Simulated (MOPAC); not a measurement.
Property calculation of C$_{2}$H$_{5}$Br$_{2}$NSi (part 1 of 2)

The run: property calculation of C$_{2}$H$_{5}$Br$_{2}$NSi, SMILES C=C[Si](N)(Br)Br. Method and program: MNDOD, closed shell, COSMO solvent toluene (MOPAC 23.2.5).

The geometry: force field.

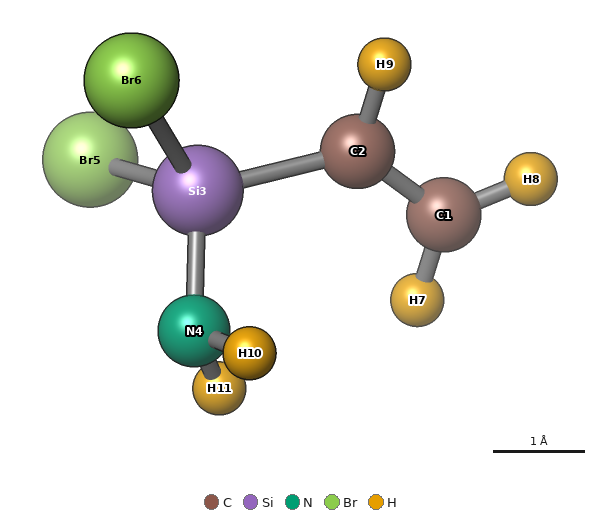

**Figure 1.** The input geometry (ball-and-stick view, seen at a tilt; atoms are numbered from 1 in the order of the input).

Input (job.mop):
```
MNDOD 1SCF MULLIK SUPER LOCALIZE EPS=2.37 AUX(PRECISION=6) THREADS=1
C2H5Br2NSi charge 0

C      0.851900    -1.365900    -0.907700
C      1.000700    -0.171600    -0.264400
Si    -0.284200     1.038600     0.271600
N     -1.480600     0.200800     0.954600
Br    -0.990800     2.175000    -1.450300
Br     0.586600     2.363800     1.831400
H     -0.156300    -1.669300    -1.207000
H      1.684500    -1.933600    -1.202400
H      2.025000     0.138900     0.025500
H     -1.199300    -0.428800     1.704600
H     -1.972000    -0.404800     0.264800
```

Run on 1 thread of Arm Neoverse N1, 90 GiB of memory available, shared host.

Launch command:
```bash
mopac job.mop
```

What the program printed:
```
MOPAC v23.2.5
MNDOD CALCULATION RESULTS

 *  MNDOD      - The MNDOD Hamiltonian to be used
 *  EPS=2.37   - USE COSMO IMPLICIT SOLVATION MODEL
 *  1SCF       - DO 1 SCF AND THEN STOP
 *  THREADS=1  - MULTI-THREADING NOT USED
 *  AUX        - OUTPUT AUXILIARY INFORMATION
 *  SUPER      - PRINT SUPERDELOCALIZABILITIES
 *  LOCALIZE   - LOCALIZED ORBITALS TO BE PRINTED
 *  MULLIK     - THE MULLIKEN ANALYSIS TO BE PERFORMED
MNDOD 1SCF MULLIK SUPER LOCALIZE EPS=2.37 AUX(PRECISION=6) THREADS=1
 C2H5Br2NSi charge 0

   ATOM   CHEMICAL          X               Y               Z
  NUMBER   SYMBOL      (ANGSTROMS)     (ANGSTROMS)     (ANGSTROMS)

     1       C          0.85190000  *  -1.36590000  *  -0.90770000  *
     2       C          1.00070000  *  -0.17160000  *  -0.26440000  *
     3      Si         -0.28420000  *   1.03860000  *   0.27160000  *
     4       N         -1.48060000  *   0.20080000  *   0.95460000  *
     5      Br         -0.99080000  *   2.17500000  *  -1.45030000  *
     6      Br          0.58660000  *   2.36380000  *   1.83140000  *
     7       H         -0.15630000  *  -1.66930000  *  -1.20700000  *
     8       H          1.68450000  *  -1.93360000  *  -1.20240000  *
     9       H          2.02500000  *   0.13890000  *   0.02550000  *
    10       H         -1.19930000  *  -0.42880000  *   1.70460000  *
    11       H         -1.97200000  *  -0.40480000  *   0.26480000  *

          CARTESIAN COORDINATES

    NO.       ATOM           X           Y           Z

     1         C          0.8519     -1.3659     -0.9077
     2         C          1.0007     -0.1716     -0.2644
     3        Si         -0.2842      1.0386      0.2716
     4         N         -1.4806      0.2008      0.9546
     5        Br         -0.9908      2.1750     -1.4503
     6        Br          0.5866      2.3638      1.8314
     7         H         -0.1563     -1.6693     -1.2070
     8         H          1.6845     -1.9336     -1.2024
     9         H          2.0250      0.1389      0.0255
    10         H         -1.1993     -0.4288      1.7046
    11         H         -1.9720     -0.4048      0.2648

           Empirical Formula: C2 H5 N Si Br2  =    11 atoms

      MOLECULAR POINT GROUP   :   C1

      RHF CALCULATION, NO. OF DOUBLY OCCUPIED LEVELS = 18

 -------------------------------------------------------------------------------
 MNDOD 1SCF MULLIK SUPER LOCALIZE EPS=2.37 AUX(PRECISION=6) THREADS=1
 C2H5Br2NSi charge 0

     1SCF WAS SPECIFIED, SO BFGS WAS NOT USED
     SCF FIELD WAS ACHIEVED

                              MNDOD CALCULATION

          FINAL HEAT OF FORMATION =        -26.32455 KCAL/MOL =    -110.14190 KJ/MOL
          VAN DER WAALS AREA      =        162.20 SQUARE ANGSTROMS

          DIELECTRIC ENERGY       =         -0.15158 EV
          COSMO AREA              =        162.20 SQUARE ANGSTROMS
          COSMO VOLUME            =        163.83 CUBIC ANGSTROMS

          IONIZATION POTENTIAL    =         10.518084 EV
          HOMO LUMO ENERGIES (EV) =        -10.518 -0.463
          NO. OF FILLED LEVELS    =         18
          MOLECULAR WEIGHT        =        230.9617         POINT GROUP:  C1

          MOLECULAR DIMENSIONS (Angstroms)

            Atom       Atom       Distance
            H     8   Br     6     5.37373
            H    10   Br     5     4.08776
            H     9    H    11     3.93351

          SCF CALCULATIONS        =          2

          WALL-CLOCK TIME         =      0.027 SECONDS
          COMPUTATION TIME        =      0.026 SECONDS

   ATOM   CHEMICAL          X               Y               Z
  NUMBER   SYMBOL      (ANGSTROMS)     (ANGSTROMS)     (ANGSTROMS)

     1       C          0.85190000  *  -1.36590000  *  -0.90770000  *
     2       C          1.00070000  *  -0.17160000  *  -0.26440000  *
     3      Si         -0.28420000  *   1.03860000  *   0.27160000  *
     4       N         -1.48060000  *   0.20080000  *   0.95460000  *
     5      Br         -0.99080000  *   2.17500000  *  -1.45030000  *
     6      Br          0.58660000  *   2.36380000  *   1.83140000  *
     7       H         -0.15630000  *  -1.66930000  *  -1.20700000  *
     8       H          1.68450000  *  -1.93360000  *  -1.20240000  *
     9       H          2.02500000  *   0.13890000  *   0.02550000  *
    10       H         -1.19930000  *  -0.42880000  *   1.70460000  *
    11       H         -1.97200000  *  -0.40480000  *   0.26480000  *

                             CARTESIAN COORDINATES

   1    C        0.851900000    -1.365900000    -0.907700000
   2    C        1.000700000    -0.171600000    -0.264400000
   3   Si       -0.284200000     1.038600000     0.271600000
   4    N       -1.480600000     0.200800000     0.954600000
   5   Br       -0.990800000     2.175000000    -1.450300000
   6   Br        0.586600000     2.363800000     1.831400000
   7    H       -0.156300000    -1.669300000    -1.207000000
   8    H        1.684500000    -1.933600000    -1.202400000
   9    H        2.025000000     0.138900000     0.025500000
  10    H       -1.199300000    -0.428800000     1.704600000
  11    H       -1.972000000    -0.404800000     0.264800000

           Empirical Formula: C2 H5 N Si Br2  =    11 atoms

      MOLECULAR POINT GROUP   :   C1

                  EIGENVALUES
 -36.18215 -34.78256 -23.65063 -21.95592 -21.25804 -18.47358 -17.96330 -16.53009
 -15.26040 -14.00711 -13.60415 -12.90213 -12.05223 -11.67942 -11.31534 -11.14952
 -11.00864 -10.51808  -0.46295   0.11282   0.91373   2.10943   2.70518   3.70891
   4.51793   4.65637   4.73596   4.91647   5.83865  12.42544  12.50232  12.94121
  13.52297  14.14499  35.17646  35.18716  35.27087  35.32090  35.43026  35.46484
  35.66646  35.67540  35.87175  35.88129

           SUPERDELOCALIZABILITIES

 Mulliken electronegativity:        5.490516
 Parr & Pople absolute hardness:    5.027568
 Schuurmann MO shift alpha:        -5.490516

 Ehomo:                           -10.518084
 Elumo:                            -0.462949

  a   n        Dn(r)        De(r)   q(r) - Z(r)

  C   1    -0.478057    -0.402859    -3.940761
  C   2    -0.418743    -0.498046    -4.410811
 Si   3    -1.293794    -0.309356    -3.310881
  N   4    -0.422356    -0.046619    -0.400509
 Br   5    -0.492880    -1.456373   -12.766842
 Br   6    -0.406500    -1.064615    -8.380814

 Total:    -3.512331    -3.777868

  a   n        piS(r)

  C   1    -0.207544
  C   2    -0.214020
 Si   3    -0.223993
  N   4    -0.152817
 Br   5    -0.101323
 Br   6    -0.101326

 Total:    -1.001023

  a   n       homo-1         homo         lumo       lumo+1

  C   1     1.159450    37.363131     3.862425    33.386478
  C   2     1.552215    43.128473     4.644208    19.469594
 Si   3     0.809148     0.303037    52.431320    31.184267
  N   4     0.601858     0.099647     0.037965     0.535830
 Br   5    38.537812    16.041746    21.677058     3.485783
 Br   6    37.801870    10.926347    20.384030     2.785012

              NET ATOMIC CHARGES AND DIPOLE CONTRIBUTIONS

  ATOM NO.   TYPE          CHARGE      No. of ELECS.   s-Pop       p-Pop       d-Pop
    1          C           0.059234        3.9408     1.22673     2.71404
    2          C          -0.410805        4.4108     1.28036     3.13045
    3         Si           0.689109        3.3109     0.97016     1.83297     0.50776
    4          N          -0.474845        5.4748     1.54664     3.92820
    5         Br          -0.197402        7.1974     1.93551     5.24923     0.01267
    6         Br          -0.236212        7.2362     1.93931     5.28444     0.01247
    7          H           0.039288        0.9607     0.96071
    8          H           0.056532        0.9435     0.94347
    9          H           0.075923        0.9241     0.92408
   10          H           0.203836        0.7962     0.79616
   11          H           0.195342        0.8047     0.80466
 DIPOLE           X         Y         Z       TOTAL
 POINT-CHG.    -0.880    -3.403    -0.345     3.532
 HYBRID         0.623    -1.065    -0.165     1.245
 SUM           -0.257    -4.468    -0.511     4.505

          ATOMIC ORBITAL ELECTRON POPULATIONS

     Atom    s        px        py        pz      x^2-y^2     xz        z^2       yz        xy
    1  C   1.22673   0.92384   0.90429   0.88591
    2  C   1.28036   1.05024   1.01533   1.06488
    3 Si   0.97016   0.60529   0.64232   0.58536   0.10686   0.10302   0.09829   0.09234   0.10725
    4  N   1.54664   1.43099   1.31181   1.18540
    5 Br   1.93551   1.86885   1.79280   1.58757   0.00104   0.00244   0.00296   0.00422   0.00200
    6 Br   1.93931   1.86107   1.76185   1.66151   0.00141   0.00225   0.00220   0.00395   0.00266
    7  H   0.96071
    8  H   0.94347
    9  H   0.92408
   10  H   0.79616
   11  H   0.80466

          NUMBER OF ITERATIONS =  14
          LOCALIZATION VALUE =  12.163337229

  NUMBER OF CENTERS  LMO ENERGY     COMPOSITION OF ORBITALS
                                    (AS PERCENT OF THE LMO)

   1    2.0816        -24.97201   C  2 49.81   C  1 48.18   SI 3  1.53
   2    1.8159        -23.47826   N  4 66.49   SI 3 32.95
   3    2.0784        -21.89788   N  4 56.90   H 10 39.52   SI 3  3.39
   4    2.0920        -21.51171   N  4 56.33   H 11 39.94   SI 3  3.54
   5    2.0161        -20.13469   C  1 52.75   H  8 46.66
   6    1.8848        -19.95391   C  2 63.58   SI 3 35.55
   7    2.0304        -19.58396   C  1 51.65   H  7 47.51
   8    2.0836        -18.63521   C  2 51.86   H  9 45.90   SI 3  1.70
   9    1.0130        -18.60182   BR 5 99.35
  10    1.0124        -18.50534   BR 6 99.38
  11    1.8102        -16.90671   BR 5 66.81   SI 3 32.58
  12    1.1393        -16.56569   N  4 93.50   SI 3  5.91
  13    1.7869        -16.42241   BR 6 67.82   SI 3 31.57
  14    1.0836        -11.66245   BR 5 96.00   SI 3  3.69
  15    1.0735        -11.60017   BR 5 96.46   SI 3  3.23
  16    1.0728        -11.46273   BR 6 96.49   SI 3  3.22
  17    1.0638        -11.41452   BR 6 96.92   SI 3  2.85
  18    2.0714        -10.98385   C  2 53.95   C  1 43.74   SI 3  2.16

                     LOCALIZED ORBITALS

    ROOT NO.    1           2           3           4           5           6

           -24.97201   -23.47826   -21.89788   -21.51171   -20.13469   -19.95391

  S  C   1  -0.43993    -0.00156     0.00113    -0.00164     0.46934    -0.01560
 PX  C   1  -0.05421     0.00457     0.00094     0.00259     0.43225    -0.03956
 PY  C   1  -0.43146     0.00892     0.00436     0.00011    -0.31621     0.00158
 PZ  C   1  -0.31484    -0.01618    -0.00523     0.00349    -0.14292    -0.00429

  S  C   2  -0.43059    -0.02096    -0.00332    -0.00296    -0.02153     0.54076
 PX  C   2   0.06454     0.01814     0.00600     0.00327     0.03287    -0.43190
 PY  C   2   0.51876    -0.02345    -0.00524    -0.00373     0.01591     0.36822
 PZ  C   2   0.19844    -0.00225    -0.00207    -0.00033     0.00881     0.14567

  S Si   3   0.05220     0.33769    -0.04529    -0.04044     0.02680     0.37164
 PX Si   3   0.06074    -0.32691     0.09761     0.01054     0.02392     0.32808
 PY Si   3   0.00553    -0.25338    -0.03292    -0.03673    -0.00622    -0.26681
 PZ Si   3  -0.00874     0.18318     0.04098    -0.10859    -0.00487    -0.14775
 X2 Si   3   0.05322     0.00320    -0.07639    -0.00138    -0.00174     0.01122
 XZ Si   3   0.02005    -0.04010    -0.04241     0.04812    -0.00774    -0.04872
 Z2 Si   3   0.02059    -0.02379     0.04207    -0.08795    -0.00481    -0.03989
 YZ Si   3  -0.04417    -0.04572    -0.09420     0.02329     0.00556     0.04561
 XY Si   3   0.05621     0.08118     0.03555     0.09962    -0.01399    -0.10266

  S  N   4  -0.00079     0.46750     0.34214     0.32446     0.00051    -0.01256
 PX  N   4  -0.00067     0.55158     0.20557    -0.29702    -0.00156    -0.02626
 PY  N   4  -0.00014     0.22439    -0.43534    -0.41657    -0.00076     0.00025
 PZ  N   4  -0.00025    -0.30290     0.46923    -0.44298     0.00020     0.01511
```
